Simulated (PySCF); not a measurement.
# C$_{7}$H$_{8}$ClN (SMILES CC/C=C\C(Cl)=C\C#N): what the fields show

| atom | x (Å) | y (Å) | z (Å) |
| --- | --- | --- | --- |
| C | -2.4422 | 1.0462 | 0.0250 |
| C | -1.2105 | 0.1909 | 0.3149 |
| C | -0.7216 | -0.4900 | -0.9189 |
| C | 0.5423 | -0.7448 | -1.2649 |
| C | 1.7320 | -0.4567 | -0.4912 |
| Cl | 3.1235 | -0.0400 | -1.4392 |
| C | 1.8421 | -0.5178 | 0.8485 |
| C | 3.0294 | -0.2286 | 1.5374 |
| N | 3.9902 | 0.0087 | 2.1187 |
| H | -2.7932 | 1.5238 | 0.9363 |
| H | -3.2494 | 0.4370 | -0.3756 |
| H | -2.2029 | 1.8217 | -0.6989 |
| H | -1.4766 | -0.5685 | 1.0582 |
| H | -0.4209 | 0.8134 | 0.7406 |
| H | -1.4992 | -0.7715 | -1.6172 |
| H | 0.7406 | -1.1716 | -2.2388 |
| H | 1.0094 | -0.8400 | 1.4553 |

Geometry: GFN2-xTB.

Computed with PBE0/def2-SVPD, SCF density, gas phase in PySCF 2.14.0.

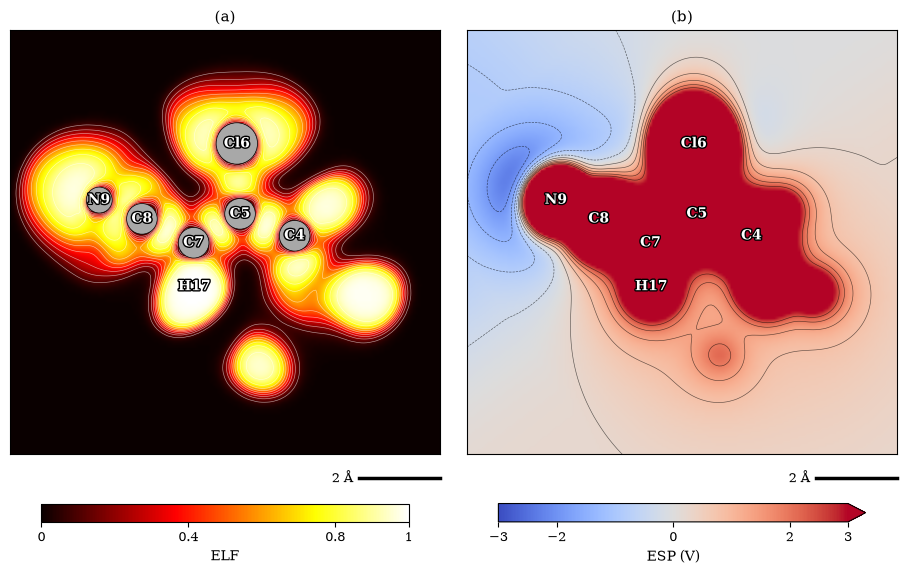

Figure 1. (a) ELF; (b) molecular electrostatic potential on the plane of atoms C5, C7 and C8. Grey discs cover the atomic cores in the ELF map.

### What do the fields say about this system?

The section cuts through C, Cl, N and H sites. C–N (1.15 Å): the ELF peaks at about 0.85 between the atoms; a short, multiple covalent bond. C–C (1.35 Å): the ELF peaks at about 0.95 between the atoms; a covalent bond. C–Cl (1.73 Å): the ELF peaks at about 0.90 between the atoms: localised, covalent bonding. C–H (1.08 Å): the ELF climbs to about 1 towards the hydrogen, as it does in any bond to H; a covalent bond by its length. C–C (1.40 Å): the ELF peaks at about 0.95 between the atoms; localised, covalent bonding. The ELF also peaks beside N9 and Cl6, away from the bonds: lone-pair regions. In this plane, outside the dense part of the molecule, the potential is most negative (−2.3 V) near N9.

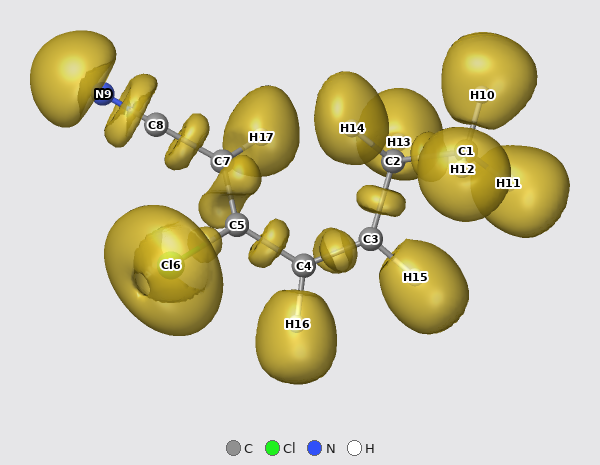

Figure 2. Isosurface of the ELF at 0.8 (yellow), seen across its widest extent. Core shells and regions of very low density are left out.

### Where are the electrons localised?

At this value the surface marks out six regions between bonded C–C atoms (shared pairs), one region between bonded C–Cl atoms (shared pairs), one region between bonded C–N atoms (shared pairs), eight regions around hydrogen nuclei, one ring or bowl of non-bonding electrons around Cl and one lobe on N, pointing away from the bonds (lone pairs). Profiles from the grid: C–C (1.33 Å): the ELF peaks at about 0.95 between the atoms; a multiple bond.

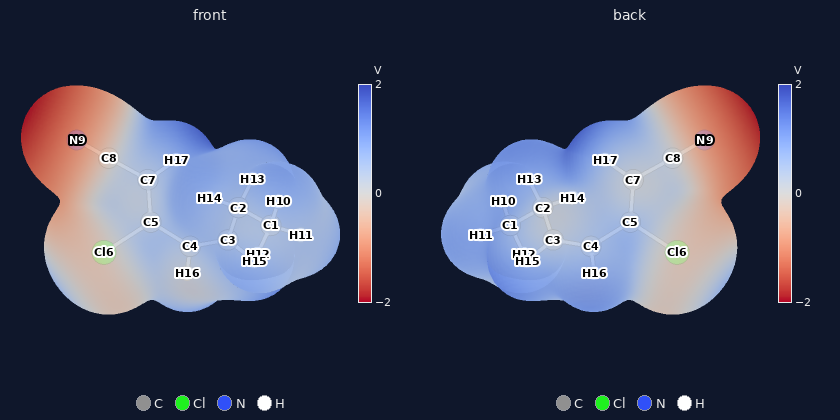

Figure 3. The molecular electrostatic potential painted on the density surface at 0.002 e/bohr³, seen from the front and from behind; the colour scale runs from red (negative) to blue (positive).

### Which sites attract a positive test charge, and which a negative one?

A positive charge is drawn to the negative regions and a negative charge to the positive ones. The most negative region (about −1.9 V) lies over N9, the most positive (about +1.6 V) over H17. Cl6 shows a σ-hole: about +0.7 V at the tip opposite its bond, against about −0.4 V on its flanks. N9 is a likely acceptor of a hydrogen bond.

Time and hardware: the TDDFT PBE0/def2-SVPD run behind this (17 atoms in its input) took 50 s (wall time) on one thread of Arm Neoverse V2, with a peak memory of 1 GiB. The host was shared with other jobs, which can slow a run.
